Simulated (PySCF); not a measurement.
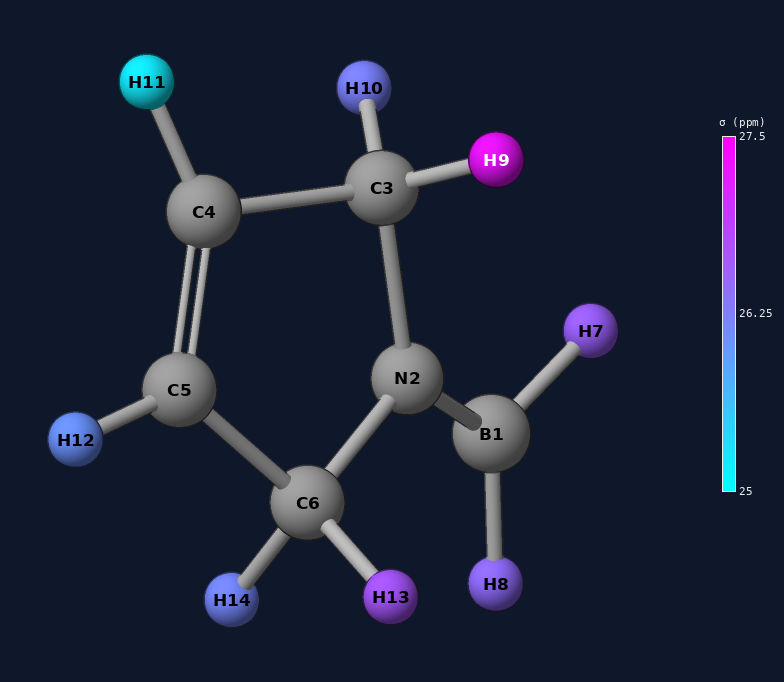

Atoms are coloured by their isotropic NMR shieldings (H only, the others grey). Geometry: a frame of a GFN2-xTB molecular-dynamics simulation, not a minimum. Level of theory: GIAO PBE0/pcSseg-1 NMR shielding, non-relativistic, gas phase (PySCF 2.14.0).

**Which H atom is the most shielded (lowest chemical shift)?**

H9 (27.30 ppm).

**Which H atom is the least shielded (highest chemical shift)?**

H11 (25.19 ppm).

**How wide is the range of H shifts?**

2.11 ppm.

Give the isotropic NMR shieldings of the H atoms atom by atom.

```json
{"atom": "H7", "σ (ppm)": "26.54"}
{"atom": "H8", "σ (ppm)": "26.44"}
{"atom": "H9", "σ (ppm)": "27.30"}
{"atom": "H10", "σ (ppm)": "26.22"}
{"atom": "H11", "σ (ppm)": "25.19"}
{"atom": "H12", "σ (ppm)": "26.06"}
{"atom": "H13", "σ (ppm)": "26.64"}
{"atom": "H14", "σ (ppm)": "26.16"}
```

Run time: the PBE0/pcSseg-1 NMR shielding run behind this (14 atoms in its input) took 51 s on one thread (processor not recorded).
